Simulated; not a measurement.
# States layer by layer in H/Pt(111)

The density of states of H/Pt(111), projected onto the atoms of each layer (PBE, 6 × 6 k-points in the plane). Symbols along the top name the layers, the dashed line is the Fermi level. The brightest or darkest 1 % of values share one colour.

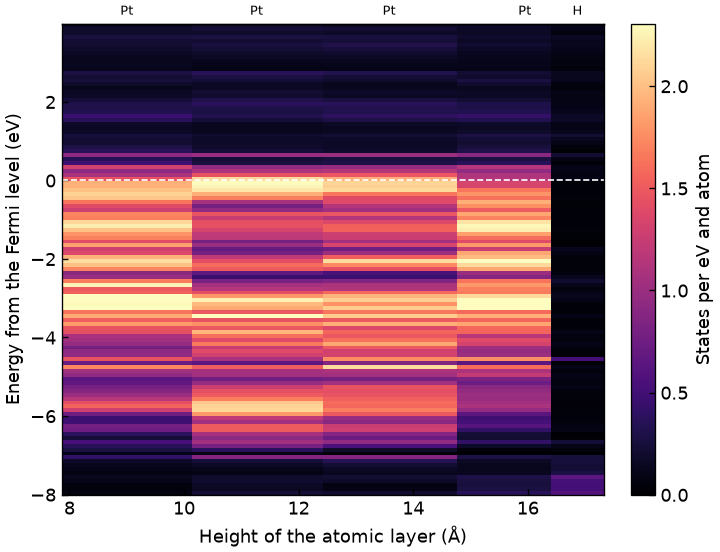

Within 1 eV of the Fermi level the Pt layer at 9.0 Å has the most states, 1.25 per eV and atom, and the H layer at 16.9 Å (one atom a cell, where full layers have four) the fewest, 0.06. There is one H atom to 26.6 Å² of surface. H sits on the upper face alone, in hcp hollows; whether it would rather sit elsewhere isn't told here. The lower face is bare. Spin–orbit coupling is left out.

Unless a measurement is named, the values are calculated.

Measured cost: 2.9 min on 4 threads of Arm Neoverse V1, shared host (relaxation of atoms and DOS, PBE, HPt16, 17 atoms, k-mesh 6×6×1, cutoff 420 eV).
